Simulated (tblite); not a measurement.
Geometry relaxation of C3H15BN2Si2 (part 1 of 2)

System: C3H15BN2Si2.
Method: GFN2-xTB geometry optimisation, gas phase (tblite 0.8.0).

It belongs to a series of runs on one base structure; here: H on C replaced by C2H5.

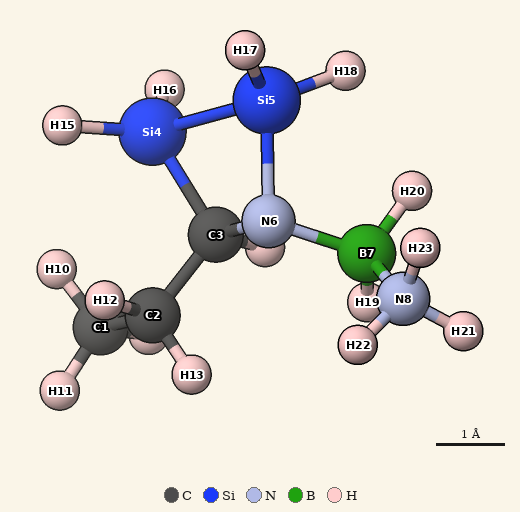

The structure as given in the input (ball-and-stick view, seen at a tilt; atoms are numbered from 1 in the order of the input).

### The input
```
{"job": {"kind": "relax", "xc": "GFN2-xTB", "basis": "xTB"}, "charge": 0, "multiplicity": 1}
C      2.504400     1.493300    -0.382700
C      1.127200     1.306400     0.212000
C      0.580500    -0.060400    -0.180800
Si     1.687800    -1.395300     0.401700
Si    -0.439900    -2.036400     0.581100
N     -0.750500    -0.280500     0.343700
B     -1.806000    -0.133900    -0.776600
N     -3.059800     0.548400    -0.256700
H      2.456400     1.365100    -1.483400
H      3.180200     0.771100     0.076300
H      2.823700     2.540000    -0.136400
H      1.175500     1.330800     1.349700
H      0.430600     2.071600    -0.105600
H      0.510500    -0.121200    -1.307900
H      2.365400    -1.145700     1.685000
H      2.389400    -2.177800    -0.569900
H     -0.860900    -2.561700     1.872100
H     -0.842500    -2.785700    -0.610200
H     -1.299500     0.463500    -1.673000
H     -2.076600    -1.202400    -1.188500
H     -3.640200     0.804500    -1.088500
H     -2.853700     1.395100     0.321600
H     -3.606500    -0.161800     0.286200
```

The first line tells a small driver script what to run in tblite; the rest is the geometry in Å.

Run on 1 CPU thread, shared host.

Launch command:
```bash
OMP_NUM_THREADS=1 python <driver script> task.json out
```

### Log
```
step      E/eV     max force
  0    -667.85052    3.160
  1    -668.30060    1.501
  2    -668.48795    0.938
  3    -668.66536    1.094
  4    -668.85151    0.928
  5    -668.97359    0.738
  6    -669.07113    0.696
  7    -669.15688    0.678
  8    -669.22822    0.676
  9    -669.28584    0.603
 10    -669.33026    0.551
 11    -669.36691    0.416
 12    -669.40184    0.525
 13    -669.43418    0.417
 14    -669.46047    0.322
 15    -669.47837    0.293
 16    -669.49413    0.262
 17    -669.51323    0.286
 18    -669.53370    0.335
 19    -669.55299    0.307
 20    -669.57190    0.290
 21    -669.59382    0.294
 22    -669.61986    0.355
 23    -669.64559    0.365
 24    -669.66668    0.260
 25    -669.68262    0.258
 26    -669.69721    0.273
 27    -669.71370    0.298
 28    -669.72853    0.265
 29    -669.74031    0.218
 30    -669.74983    0.191
 31    -669.75789    0.195
 32    -669.76539    0.254
 33    -669.77255    0.220
 34    -669.78002    0.219
 35    -669.78978    0.198
 36    -669.79576    0.166
 37    -669.80267    0.239
 38    -669.80926    0.267
 39    -669.81674    0.244
 40    -669.82395    0.168
 41    -669.83012    0.163
 42    -669.83421    0.119
 43    -669.83666    0.103
 44    -669.83823    0.079
 45    -669.83949    0.090
 46    -669.84063    0.081
 47    -669.84174    0.086
 48    -669.84285    0.078
 49    -669.84381    0.059
 50    -669.84456    0.055
 51    -669.84515    0.056
 52    -669.84563    0.051
 53    -669.84608    0.039
 54    -669.84651    0.040
 55    -669.84695    0.049
 56    -669.84750    0.070
 57    -669.84821    0.075
 58    -669.84904    0.081
 59    -669.84986    0.062
 60    -669.85061    0.057
 61    -669.85136    0.063
 62    -669.85218    0.062
 63    -669.85301    0.061
 64    -669.85380    0.061
 65    -669.85459    0.085
 66    -669.85553    0.100
 67    -669.85661    0.082
 68    -669.85774    0.080
 69    -669.85886    0.085
 70    -669.86002    0.090
 71    -669.86122    0.098
 72    -669.86224    0.061
 73    -669.86294    0.056
 74    -669.86349    0.053
 75    -669.86415    0.076
 76    -669.86524    0.080
 77    -669.86642    0.070
 78    -669.86755    0.071
 79    -669.86861    0.069
 80    -669.86970    0.083
 81    -669.87070    0.075
 82    -669.87135    0.058
 83    -669.87173    0.051
 84    -669.87204    0.041
 85    -669.87242    0.045
 86    -669.87290    0.043
 87    -669.87329    0.041
 88    -669.87357    0.032
 89    -669.87377    0.034
 90    -669.87394    0.028
 91    -669.87410    0.030
 92    -669.87423    0.020
 93    -669.87432    0.017
 94    -669.87438    0.016
 95    -669.87444    0.019
 96    -669.87451    0.018
 97    -669.87458    0.016
 98    -669.87463    0.014
 99    -669.87467    0.010
100    -669.87470    0.011
101    -669.87472    0.013
102    -669.87475    0.013
103    -669.87478    0.011
104    -669.87482    0.012
105    -669.87485    0.012
106    -669.87488    0.012
107    -669.87491    0.011
108    -669.87494    0.013
109    -669.87497    0.013
110    -669.87500    0.013
111    -669.87502    0.012
112    -669.87504    0.011
113    -669.87506    0.010
```

### Trajectory as extended XYZ (Å, eV, eV/Å), 21 of the 114 frames kept, from step=0 to step=113
```
23
Properties=species:S:1:pos:R:3:forces:R:3 step=0 energy=-667.85052
C     2.5044    1.4933   -0.3827   -0.0670   1.2180  -0.0210
C     1.1272    1.3064    0.2120   -0.2930  -0.2230   0.9680
C     0.5805   -0.0604   -0.1808    0.4590   2.6690  -1.6280
Si    1.6878   -1.3953    0.4017    0.8330  -1.7300   1.2800
Si   -0.4399   -2.0364    0.5811   -0.7700  -0.0060   0.8700
N    -0.7505   -0.2805    0.3437   -0.2410  -2.5580  -0.0490
B    -1.8060   -0.1339   -0.7766    1.8200  -0.4260  -0.6140
N    -3.0598    0.5484   -0.2567   -2.4650   0.8430   0.5700
H     2.4564    1.3651   -1.4834    0.2110   0.0680   0.7180
H     3.1802    0.7711    0.0763    0.1250   0.2140  -0.3030
H     2.8237    2.5400   -0.1364    0.1210  -0.9200  -0.3850
H     1.1755    1.3308    1.3497   -0.0420   0.1080  -1.1990
H     0.4306    2.0716   -0.1056   -0.0850   0.3900  -0.0890
H     0.5105   -0.1212   -1.3079    0.4750   0.2590   0.7090
H     2.3654   -1.1457    1.6850    0.1840   0.0810  -0.3080
H     2.3894   -2.1778   -0.5699    0.7010  -0.0010  -0.4180
H    -0.8609   -2.5617    1.8721   -0.5490  -0.0130   0.0180
H    -0.8425   -2.7857   -0.6102   -0.1330  -0.3860   0.3000
H    -1.2995    0.4635   -1.6730   -0.3750   0.6460  -0.1450
H    -2.0766   -1.2024   -1.1885   -0.9000  -0.2020  -0.3720
H    -3.6402    0.8045   -1.0885    0.5590  -0.0800   0.9530
H    -2.8537    1.3951    0.3216   -0.2300  -0.9340  -0.5350
H    -3.6065   -0.1618    0.2862    0.6610   0.9820  -0.3210
23
Properties=species:S:1:pos:R:3:forces:R:3 step=6 energy=-669.07113
C     2.4907    1.5616   -0.3567    0.1830   0.0780  -0.1630
C     1.0967    1.3567    0.2189    0.1700  -0.2880   0.2620
C     0.6717   -0.0539   -0.1985   -0.1190   0.1160  -0.3100
Si    1.6983   -1.5645    0.4740    0.2470   0.5010  -0.1720
Si   -0.4778   -2.1635    0.6702    0.0600   0.2700  -0.0610
N    -0.6907   -0.5017    0.1778   -0.2950  -0.1320  -0.1300
B    -1.7248   -0.2045   -0.8667   -0.4350   0.2250  -0.0390
N    -3.1312    0.5759   -0.2317    0.1350  -0.0230   0.1230
H     2.4745    1.3924   -1.4253   -0.0990   0.1470  -0.3010
H     3.1902    0.8282    0.0325   -0.0120  -0.0620   0.2620
H     2.9022    2.5482   -0.1703   -0.1100   0.1570   0.0920
H     1.1595    1.3758    1.3045   -0.1070   0.2130   0.2280
H     0.4169    2.1649   -0.1091    0.1460  -0.5100  -0.0030
H     0.6486   -0.0336   -1.2946    0.4640  -0.1590  -0.0780
H     2.4602   -1.1234    1.6624    0.0990  -0.1500  -0.2130
H     2.5361   -2.1441   -0.6043    0.0380   0.1570   0.3250
H    -1.0490   -2.5876    1.9558   -0.2680   0.1010  -0.1010
H    -0.8830   -2.9230   -0.5047   -0.2280  -0.6370   0.1650
H    -1.3733    0.5996   -1.6871   -0.0340  -0.2330   0.0900
H    -2.2647   -1.1927   -1.2887    0.0660   0.1650  -0.2130
H    -3.6672    0.8458   -1.0571    0.1000  -0.1270   0.4370
H    -2.8762    1.3823    0.3275    0.0070  -0.0020  -0.0520
H    -3.6126   -0.1121    0.3405   -0.0060   0.1920  -0.1470
23
Properties=species:S:1:pos:R:3:forces:R:3 step=11 energy=-669.36691
C     2.5055    1.5848   -0.3589   -0.1030  -0.0700   0.1210
C     1.1217    1.3312    0.2449   -0.1930  -0.0420  -0.1920
C     0.6803   -0.0562   -0.2350    0.1050  -0.3470   0.0920
Si    1.7113   -1.5242    0.4658   -0.0610  -0.1890   0.0520
Si   -0.4860   -2.1877    0.6651   -0.0410  -0.0350  -0.1860
N    -0.6957   -0.5742    0.0513    0.2120   0.2900  -0.0310
B    -1.7844   -0.1961   -0.9030    0.1590  -0.0510  -0.2010
N    -3.1099    0.5812   -0.1885    0.0260  -0.0120   0.0250
H     2.4640    1.4491   -1.4415    0.0270   0.0140   0.1450
H     3.1968    0.8562    0.0573    0.1330   0.0170  -0.0910
H     2.8953    2.5808   -0.1611   -0.1510   0.0460   0.1230
H     1.1380    1.4259    1.3350    0.0960  -0.2320  -0.0620
H     0.4328    2.0860   -0.1183   -0.2700   0.2300  -0.1610
H     0.8109   -0.0342   -1.3252   -0.1540   0.0020  -0.0060
H     2.5436   -1.1447    1.6141    0.0560   0.0080   0.0460
H     2.6259   -2.0916   -0.5451   -0.0210   0.0430   0.1050
H    -1.1897   -2.5558    1.9386    0.0720   0.2720  -0.3060
H    -0.9499   -3.1431   -0.3727    0.0220  -0.1140   0.3000
H    -1.4130    0.6155   -1.6907   -0.0140   0.0340  -0.1120
H    -2.3378   -1.1444   -1.3957    0.0390   0.0890   0.0150
H    -3.6754    0.8470   -0.9796   -0.1050   0.1030  -0.1770
H    -2.8615    1.4011    0.3445    0.1670   0.1040   0.1940
H    -3.6276   -0.0798    0.3679   -0.0010  -0.1590   0.3050
23
Properties=species:S:1:pos:R:3:forces:R:3 step=17 energy=-669.51323
C     2.4891    1.6017   -0.3378   -0.0960   0.0300   0.0040
C     1.0887    1.3016    0.2148    0.1510   0.0530  -0.0330
C     0.7119   -0.0996   -0.2700   -0.0760   0.1730  -0.0660
Si    1.7192   -1.5594    0.4978   -0.2380   0.1210  -0.0350
Si   -0.4981   -2.1886    0.5953   -0.1190  -0.1230   0.2000
N    -0.6753   -0.5833   -0.0336    0.0550  -0.1550  -0.0840
B    -1.7673   -0.1791   -0.9706    0.0330   0.0130   0.1390
N    -3.0973    0.5885   -0.1445    0.1220   0.0080  -0.0060
H     2.4705    1.4894   -1.4230    0.0730   0.1240   0.0830
H     3.2217    0.8878    0.0520   -0.1900   0.1680  -0.0090
H     2.8182    2.6138   -0.0904   -0.0830  -0.1400  -0.0120
H     1.1236    1.3644    1.3085   -0.1760  -0.0770  -0.1030
H     0.3794    2.0586   -0.1584    0.1280  -0.2330   0.1050
H     0.8605   -0.0599   -1.3544    0.0230  -0.1210  -0.1370
H     2.5948   -1.1586    1.6069   -0.0830   0.0280   0.1490
H     2.6762   -2.0631   -0.4838    0.1110  -0.1740  -0.1610
H    -1.2631   -2.4097    1.8462    0.0070   0.2070   0.0670
H    -0.9786   -3.3336   -0.2097    0.1150   0.0640  -0.1080
H    -1.4343    0.6511   -1.7505    0.0100   0.0940  -0.0400
H    -2.3563   -1.0977   -1.4535    0.0020  -0.0580  -0.0400
H    -3.6880    0.8702   -0.9179   -0.0250   0.0260   0.0980
H    -2.8069    1.3962    0.3928    0.1180   0.0220   0.0130
H    -3.5934   -0.0636    0.4531    0.1380  -0.0510  -0.0260
23
Properties=species:S:1:pos:R:3:forces:R:3 step=23 energy=-669.64559
C     2.4351    1.6410   -0.3176    0.1330   0.0530  -0.0030
C     1.0515    1.2346    0.1591   -0.1050  -0.0200  -0.0060
C     0.7297   -0.1560   -0.3735    0.0150  -0.0110  -0.0850
Si    1.7033   -1.5698    0.4854    0.2350  -0.2700   0.0730
Si   -0.5285   -2.2016    0.5974    0.1740   0.2780  -0.0020
N    -0.6451   -0.6371   -0.1432   -0.1690  -0.0550  -0.0320
B    -1.7435   -0.1568   -1.0241   -0.1000  -0.0190  -0.0970
N    -3.0120    0.6051   -0.0948    0.0380  -0.0440   0.0550
H     2.5085    1.6060   -1.4009   -0.1380   0.0070  -0.0800
H     3.1812    0.9625    0.0742    0.1430  -0.1710   0.1190
H     2.6934    2.6429    0.0019   -0.0190   0.2110   0.1010
H     1.0140    1.2277    1.2524    0.0300  -0.0160  -0.0020
H     0.3276    1.9741   -0.1795   -0.2040   0.0270  -0.1590
H     0.8942   -0.1497   -1.4593    0.1170   0.1030  -0.0010
H     2.5235   -1.1636    1.6625   -0.2160  -0.0140  -0.2110
H     2.7066   -2.1281   -0.4567   -0.1370   0.0010   0.1510
H    -1.3408   -2.1234    1.8350   -0.0340  -0.1570  -0.0180
H    -0.9221   -3.4429   -0.1268   -0.0210   0.2360   0.1210
H    -1.4474    0.7097   -1.7959    0.0620  -0.1200   0.1360
H    -2.3485   -1.0646   -1.5111   -0.1320   0.0510  -0.0750
H    -3.6975    0.9128   -0.7808    0.1670  -0.0130   0.1700
H    -2.6576    1.3913    0.4445   -0.0010  -0.1440  -0.1020
H    -3.4306   -0.0870    0.5210    0.1600   0.0860  -0.0550
23
Properties=species:S:1:pos:R:3:forces:R:3 step=28 energy=-669.72853
C     2.4153    1.6766   -0.2913   -0.1800  -0.0130   0.0230
C     1.0188    1.1991    0.1151    0.0000  -0.0380  -0.0190
C     0.7488   -0.1954   -0.4499    0.0820  -0.0670   0.0530
Si    1.6960   -1.6156    0.4719   -0.0540   0.2180  -0.1400
Si   -0.5249   -2.1552    0.6289   -0.2340  -0.0720  -0.0320
N    -0.6354   -0.6769   -0.2437    0.1070   0.0680  -0.0040
B    -1.7570   -0.1640   -1.0722    0.0710   0.0490  -0.0470
N    -2.9302    0.5991   -0.0598    0.0460  -0.0360   0.0030
H     2.4962    1.6911   -1.3793    0.0330  -0.0250   0.1090
H     3.1709    0.9934    0.1076   -0.1280   0.1710  -0.0930
H     2.6108    2.6870    0.0750   -0.0120  -0.1550   0.0240
H     0.9480    1.1496    1.2065   -0.0210   0.0820  -0.0220
H     0.2556    1.9040   -0.2369    0.1170  -0.0500  -0.0430
H     0.9625   -0.1735   -1.5275   -0.0270   0.0420   0.0330
H     2.4277   -1.1603    1.6553    0.1050   0.0830   0.1060
H     2.7135   -2.1927   -0.4131    0.0190  -0.1150   0.0020
H    -1.3972   -2.0082    1.8233    0.0450  -0.1520   0.0080
H    -0.8953   -3.4263   -0.0324   -0.1210   0.0570   0.0680
H    -1.4343    0.7216   -1.7918    0.0260   0.0320  -0.1620
H    -2.4051   -1.0284   -1.5860   -0.0410   0.0540   0.0310
H    -3.6691    0.9403   -0.6627    0.0000  -0.0490  -0.0190
H    -2.5351    1.3705    0.4639    0.1530  -0.0280   0.0390
H    -3.2853   -0.1088    0.5682    0.0150  -0.0540   0.0830
23
Properties=species:S:1:pos:R:3:forces:R:3 step=34 energy=-669.78002
C     2.3585    1.7068   -0.2672    0.1010  -0.0060   0.0170
C     0.9817    1.1563    0.0778    0.0460   0.1610  -0.0160
C     0.7741   -0.2331   -0.5136   -0.0580   0.1170   0.0400
Si    1.6930   -1.6166    0.4598   -0.1720  -0.0600   0.1120
Si   -0.5598   -2.1253    0.6208    0.0970  -0.0190   0.1190
N    -0.6160   -0.7063   -0.3466    0.0430  -0.0650  -0.0620
B    -1.7396   -0.1467   -1.1389   -0.0370   0.0130   0.0720
N    -2.8413    0.5852   -0.0145    0.0720  -0.0110  -0.0690
H     2.4889    1.7670   -1.3453   -0.0480   0.0480  -0.0170
H     3.1368    1.0560    0.1211    0.0280  -0.1150   0.0440
H     2.5147    2.6952    0.1609   -0.0870   0.0380  -0.0300
H     0.8758    1.1095    1.1670   -0.0830   0.0110  -0.0510
H     0.2180    1.8332   -0.3134   -0.0430   0.0330   0.0130
H     1.0207   -0.1815   -1.5816   -0.0370  -0.0290   0.0050
H     2.3923   -1.1301    1.6604    0.0670   0.0580  -0.0300
H     2.7204   -2.2763   -0.3564   -0.0200  -0.0430   0.0070
H    -1.4477   -1.9499    1.8087    0.0870  -0.0100  -0.0320
H    -0.9456   -3.4373    0.0888   -0.1520  -0.0900  -0.1290
H    -1.4237    0.7454   -1.8590   -0.0250   0.0020  -0.0170
H    -2.4547   -0.9639   -1.6371    0.0520  -0.0480  -0.0120
H    -3.6289    0.9406   -0.5432    0.0260   0.0270   0.0210
H    -2.3751    1.3294    0.4879    0.0690   0.0450   0.0200
H    -3.1472   -0.1306    0.6328    0.0730  -0.0560  -0.0040
23
Properties=species:S:1:pos:R:3:forces:R:3 step=40 energy=-669.82395
C     2.3308    1.7249   -0.2457   -0.0800   0.0440  -0.0210
C     0.9471    1.1657    0.0454   -0.0840  -0.0650   0.0380
C     0.7788   -0.2358   -0.5330   -0.1450  -0.0190  -0.0610
Si    1.6678   -1.6100    0.4804    0.0720  -0.0910   0.0910
Si   -0.5757   -2.1316    0.6179    0.0500   0.0020  -0.1600
N    -0.5996   -0.7403   -0.3984   -0.1450  -0.0020   0.0470
B    -1.7295   -0.1391   -1.1618    0.0340  -0.1230  -0.0750
N    -2.7396    0.5763    0.0066   -0.0240   0.0030  -0.0310
H     2.4717    1.8277   -1.3186    0.0330  -0.0260  -0.0440
H     3.1027    1.0599    0.1400   -0.0470   0.0810   0.0160
H     2.4339    2.7093    0.2040    0.1230   0.0180   0.0560
H     0.7827    1.1159    1.1251    0.0100   0.0410   0.0750
H     0.1861    1.8322   -0.3710    0.0250   0.0010  -0.0670
H     1.0218   -0.1926   -1.6015    0.1140  -0.0170   0.0110
H     2.3896   -1.0675    1.6487    0.0160  -0.0160  -0.0660
H     2.6578   -2.3713   -0.2987   -0.0340   0.0440   0.0340
H    -1.4143   -1.9495    1.8381    0.0230   0.0480   0.0020
H    -1.0700   -3.4103    0.0655   -0.0100   0.0780  -0.0280
H    -1.4220    0.7431   -1.9067    0.0110  -0.0590   0.1110
H    -2.4516   -0.9534   -1.6561   -0.0180  -0.0210   0.0110
H    -3.5660    0.9453   -0.4527    0.0840   0.0310   0.0980
H    -2.2216    1.2985    0.4949   -0.0420  -0.0030  -0.0240
H    -2.9856   -0.1705    0.6469    0.0340   0.0500  -0.0130
23
Properties=species:S:1:pos:R:3:forces:R:3 step=45 energy=-669.83949
C     2.3073    1.7396   -0.2386    0.0200  -0.0160   0.0070
C     0.9231    1.1663    0.0367    0.0030   0.0010  -0.0080
C     0.7689   -0.2424   -0.5386    0.0750  -0.0190   0.0450
Si    1.6563   -1.6150    0.4961    0.0390   0.0350  -0.0270
Si   -0.5823   -2.1404    0.6004   -0.0350  -0.0280  -0.0050
N    -0.6052   -0.7583   -0.4217    0.0400  -0.0170  -0.0380
B    -1.7300   -0.1585   -1.1821   -0.0120   0.0220   0.0100
N    -2.6984    0.5728    0.0129   -0.0040   0.0130   0.0400
H     2.4672    1.8469   -1.3097   -0.0200   0.0050   0.0070
H     3.0782    1.0782    0.1502    0.0010  -0.0270   0.0270
H     2.4255    2.7163    0.2282   -0.0220  -0.0020  -0.0170
H     0.7459    1.1299    1.1168   -0.0150   0.0220  -0.0090
H     0.1743    1.8284   -0.4068   -0.0360  -0.0160  -0.0110
H     1.0493   -0.2017   -1.6002   -0.0010  -0.0220   0.0510
H     2.4009   -1.0447    1.6322    0.0040  -0.0210   0.0060
H     2.6342   -2.3999   -0.2689    0.0040   0.0220  -0.0070
H    -1.3927   -1.9395    1.8411    0.0200   0.0310  -0.0160
H    -1.1268   -3.3937    0.0488    0.0090   0.0240  -0.0360
H    -1.4169    0.7316   -1.9058    0.0200  -0.0190  -0.0450
H    -2.4661   -0.9604   -1.6712   -0.0270  -0.0110   0.0270
H    -3.5364    0.9610   -0.3999   -0.0670   0.0180   0.0050
H    -2.1651    1.2887    0.4933    0.0420  -0.0030  -0.0290
H    -2.9161   -0.1783    0.6561   -0.0360   0.0100   0.0230
23
Properties=species:S:1:pos:R:3:forces:R:3 step=51 energy=-669.84515
C     2.2977    1.7423   -0.2319   -0.0210  -0.0030   0.0090
C     0.9122    1.1655    0.0315   -0.0090   0.0010   0.0040
C     0.7752   -0.2481   -0.5338    0.0010   0.0040  -0.0140
Si    1.6589   -1.6165    0.5019   -0.0280  -0.0070   0.0040
Si   -0.5834   -2.1450    0.5871    0.0000   0.0150   0.0540
N    -0.5989   -0.7718   -0.4446    0.0110   0.0230   0.0180
B    -1.7289   -0.1645   -1.1904    0.0030  -0.0100  -0.0030
N    -2.6872    0.5768    0.0223    0.0160  -0.0050  -0.0200
H     2.4600    1.8557   -1.3020    0.0180  -0.0260   0.0130
H     3.0647    1.0791    0.1647   -0.0160   0.0120  -0.0170
H     2.4103    2.7191    0.2361   -0.0200  -0.0050   0.0000
H     0.7222    1.1426    1.1097   -0.0150  -0.0080   0.0030
H     0.1596    1.8129   -0.4283    0.0100   0.0070  -0.0100
H     1.0715   -0.2147   -1.5889    0.0240   0.0170  -0.0340
H     2.4072   -1.0448    1.6326    0.0060  -0.0150   0.0340
H     2.6322   -2.4039   -0.2633    0.0260   0.0100  -0.0230
H    -1.3794   -1.9160    1.8339    0.0120  -0.0170  -0.0190
H    -1.1466   -3.3818    0.0285   -0.0090  -0.0270  -0.0250
H    -1.4104    0.7172   -1.9234   -0.0360  -0.0160  -0.0100
H    -2.4811   -0.9620   -1.6623    0.0020  -0.0060   0.0150
H    -3.5364    0.9725   -0.3630    0.0170   0.0230  -0.0080
H    -2.1250    1.2833    0.4814    0.0030   0.0200   0.0070
H    -2.8993   -0.1711    0.6714    0.0070   0.0140   0.0210
```

Time and hardware: the GFN2-xTB geometry optimisation behind this (23 atoms in its input) took 1.9 s of wall time on one thread of Arm Neoverse N1, with a peak memory of 0.18 GiB. The machine was shared with other jobs, which can slow a run.
